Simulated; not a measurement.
**Single-point calculation of LaP**

System: LaP (Fm-3m, 2 atoms in the cell).
Method: DFT, PBE, plane waves, PAW, no spin polarisation.

The structure was built on a prototype by a generator; it need not be a known phase. Figures and captions count atoms from 1; the log counts them from 0 in places.

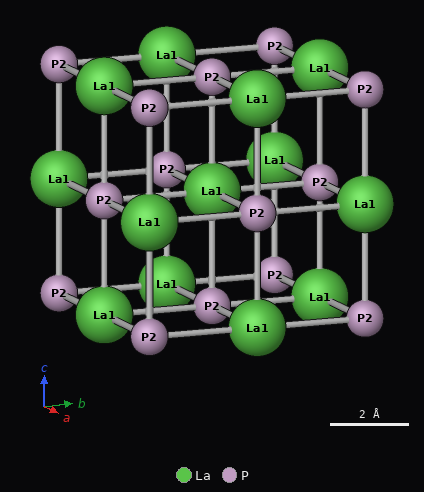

**Figure 1.** The input geometry (ball-and-stick view of the cell 4 times as large as that of the calculation, set on its symmetry axes, seen slightly off an axis; atoms are numbered from 1 in the order of the input).

Results in brief

- outcome: converged
- space group (tolerance 0.01 Å): Fm-3m (225)
- electrons treated: 16
- free energy: −7008.9600 eV
- Fermi energy: 8.828 eV
- gap on the k-point mesh: none (metallic)
- pressure: 0.00 GPa
- largest force (length of the vector): under 0.001 eV/Å
- hardware: 8 threads of Arm Neoverse V1, 24 GiB of memory available, shared host
- wall time: 0.68 s (CPU time 4 s)
- peak memory: 0.47 GiB

Settings chosen away from the usual ones: basis.ecutwfc set to 600 eV (from 420); scf.lower_state_search set to off; scf.mixing.algorithm set to msr1; scf.mixing.beta set to 0.2.

The input
```yaml
crystal:
  lattice:
    - [0.0, 3.0266691842, 3.0266691842]
    - [3.0266691842, 0.0, 3.0266691842]
    - [3.0266691842, 3.0266691842, 0.0]
  atoms:
    - { symbol: La, position: [0.5, 0.5, 0.5] }
    - { symbol: P, position: [0.0, 0.0, 0.0] }
basis:
  ecutwfc: "600 eV"
kpoints:
  mp_grid: { grid: [10, 10, 10] }
hamiltonian:
  xc: pbe
scf:
  occupations: { method: gaussian, width: 0.05 }
  lower_state_search: "off"
  mixing: { algorithm: msr1, beta: 0.2 }
output:
  forces: true
  eigenvalues: true
  stress: true
```

Command:
```bash
dft run input.yaml --threads 8 --pin off --max-ram 14336MiB --backend cpu --events-out ev --progress --plain --runs-dir out
```

Log
```
Engine: dft, aarch64-unknown-linux-gnu
Pseudopotentials: kind: paw
Pseudopotential: La, paw, valence charge 11, recommended cutoff 420 eV (normal), La.paw
Pseudopotential: P, paw, valence charge 5, recommended cutoff 420 eV (normal), P.paw
Functional definition: PBE
  parameter kappa = 0.804
  parameter beta = 0.06672455060314922
  exchange = pbe_x(kappa = kappa, mu = beta*pi^2/3)
  correlation = pbe_c(beta = beta)
Crystal: 2 atoms, lattice volume = 55.453 Å³
Basis set: ecut = 600 eV, 1837 PW (Γ), exchange–correlation on 72×72×72 points (8 copies of the dense FFT grid, shifted against one another)
Bands: 12, of which v1, the nominal top of the filled ones, is band 8 counted from 1 (7 counted from 0)
Symmetry: 48 space group operations
Space group: Fm-3m (ITA 225), of the structure as read, at distance tolerance 3.8e-5 Å
k-points: 47 of 1000
Non-local potential: La, projectors of the file, l = 0: 3, l = 1: 2, l = 2: 2, l = 3: 3
Non-local potential: P, projectors of the file, l = 0: 2, l = 1: 2, l = 2: 2
PAW form: soft (Blöchl's): semilocal exchange-correlation on the pseudo side does not see the compensation charge
PAW one-centre angular grid: La, 590 points (default); XC on 64 Gauss nodes
PAW one-centre angular grid: P, 110 points (default); XC on 64 Gauss nodes
Initial density: superposition of atomic densities (neutral atoms: chi_scale 0, normalization atom), corrected by the library's trained network
Initial wavefunctions: pseudopotential atomic-orbital guess
Functional: x = pbe(κ = 0.804, μ = 0.2195149727645171), c = pbe(β = 0.06672455060314922)
SCF iter   1: F=—  HF=-7008.960788 eV  |F-HF|=—  |Δ(HF+E_count)|=         —  Δρ=1.01e-3  dr2=1.19e-3  ethr=1.77e-3  ⟨swp⟩=5.1  Hψ=3116  notcnv=0
preconditioner: auto → none  [insulator: Δε(μ)=0.116 eV  Ē_g=10.912 eV  σ=0.050 eV  W_gap=0.90  n_scr=14 (ndim 8)  ℏωp=18.7 eV  f_vac=0.000  D(μ)=0.10/eV (n_scr^D=0)  ε∞_Penn≈3.9]
SCF iter   2: F=—  HF=-7008.959916 eV  |F-HF|=—  |Δ(HF+E_count)|=   8.72e-4  Δρ=5.12e-4  dr2=1.69e-4  ethr=7.43e-6  ⟨swp⟩=2.2  Hψ=1411  notcnv=0
SCF iter   3: F=—  HF=-7008.959920 eV  |F-HF|=—  |Δ(HF+E_count)|=   4.15e-6  Δρ=2.57e-4  dr2=9.71e-6  ethr=1.05e-6  ⟨swp⟩=2.2  Hψ=864  notcnv=0
SCF iter   4: F=—  HF=-7008.959953 eV  |F-HF|=—  |Δ(HF+E_count)|=   3.36e-5  Δρ=1.06e-4  dr2=2.08e-6  ethr=6.07e-8  ⟨swp⟩=2.0  Hψ=925  notcnv=0
SCF iter   5: F=—  HF=-7008.959958 eV  |F-HF|=—  |Δ(HF+E_count)|=   4.72e-6  Δρ=4.71e-5  dr2=7.16e-7  ethr=1.30e-8  ⟨swp⟩=3.0  Hψ=942  notcnv=0
SCF iter   6: F=-7008.959958 eV  HF=-7008.959958 eV  |F-HF|=1.34e-8  |Δ(HF+E_count)|=   1.45e-7  Δρ=2.00e-5  dr2=8.83e-8  ethr=6.25e-10  ⟨swp⟩=4.5  Hψ=3225  notcnv=0
SCF 1 converged in 6 iterations: F = -7008.959958 eV  dr2 = 8.83e-8
  greatest PAW one-centre occupation: 0.972 electrons in one spin orbital (limit 2), on the La atom at site 0 (counted from 0), in its partial waves of l = 0
```

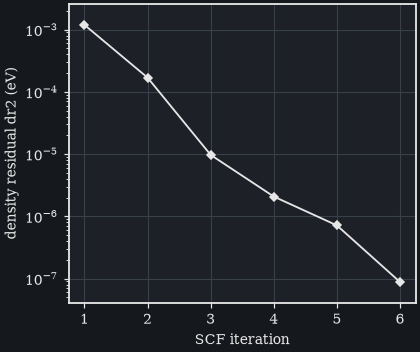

**Figure 2.** Convergence of the self-consistent field: density residual dr2 against the SCF iteration. The residual falls at every step.

```
SCF converged after 6 iterations
Free energy (F): -7008.959958 eV
Harris-Foulkes:  -7008.959958 eV  (|F-HF|=1.34e-8)
Internal energy: -7008.959821 eV  (E = F + TS)
E sigma→0 (E₀):  -7008.959890 eV
Entropy (-TS):   -0.000137 eV (-0.069 meV/atom)
Fermi energy:    8.827681 eV
--- Per-component energies (eV) ---
  E_band       = -40.389801
  E_kinetic    = 260.961569
  E_local      = -396.746632  (includes V_loc(G=0)·N_el)
  E_nonlocal   = 129.765628
  E_hartree    = 122.764169
  E_xc         = -200.905036
  E_vxc        = -208.345940  (∫ρ·V_xc dr)
  E_paw        = -5986.055440  (= ΣΔE_a)
  E_vpaw       = -71.548281  (= ΣTr[D̂ρ^β])
  E_aug_tail   = 0.000000  (compensation charges beyond the density's cutoff)
  E_ewald      = -938.744079
  E_smearing   = -0.000137  (= −TS)
  E_closure    = -0.000000  (closes the sum)
  Σ components = -7008.959958   (vs F -7008.959958, Δ=0.00e0)
--- Forces (eV/Å), atoms counted from 1 ---
  atom   1  La     0.00000000    -0.00000000    -0.00000000
  atom   2  P     -0.00000000     0.00000000    -0.00000000
  max |Σ_I F_I| component: 6.48e-30 eV/Å
--- Stress (GPa, compression-positive) ---
       -0.001688       0.000000       0.000000
       -0.000000      -0.001688      -0.000000
        0.000000      -0.000000      -0.001688
  P = ⅓ Tr σ = -0.0017 GPa (-0.017 kbar)
--- Band table (eV; the first three rows and the last of 47) ---
  k-point 0: bands = ["-22.9890", "-6.5104", "-6.5104", "-6.5104", "-0.3219", "8.8996", "8.8996", "8.8996", "10.6130", "10.6130", "10.6130", "11.3838"]
  k-point 1: bands = ["-22.9847", "-6.5805", "-6.5151", "-6.5151", "-0.1916", "8.4452", "8.6138", "8.6138", "10.6017", "10.7443", "10.7443", "11.5220"]
  k-point 2: bands = ["-22.9735", "-6.7548", "-6.5273", "-6.5273", "0.1507", "7.5474", "8.0739", "8.0739", "10.6427", "11.0482", "11.0482", "11.7040"]
  k-point 46: bands = ["-22.9296", "-6.8870", "-6.7987", "-6.7441", "0.3996", "7.2902", "7.8237", "7.8836", "10.5669", "11.3106", "11.6926", "11.7197"]
```

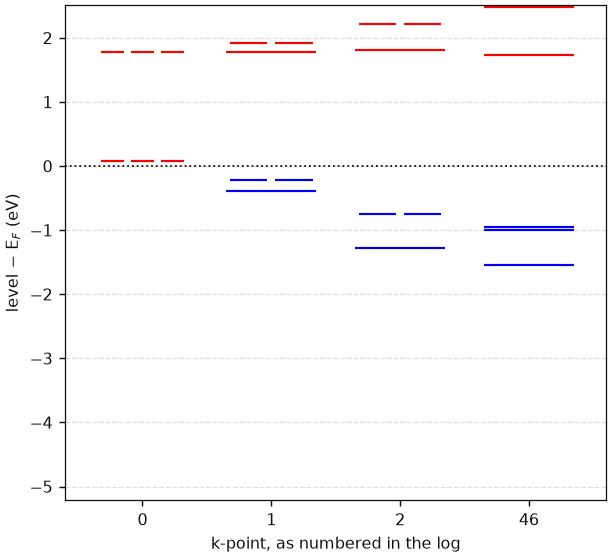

**Figure 3.** Kohn–Sham levels near the Fermi level (dotted) at the few k-points that the log prints; levels within 0.02 eV of each other stand side by side. The system is metallic on the full mesh.
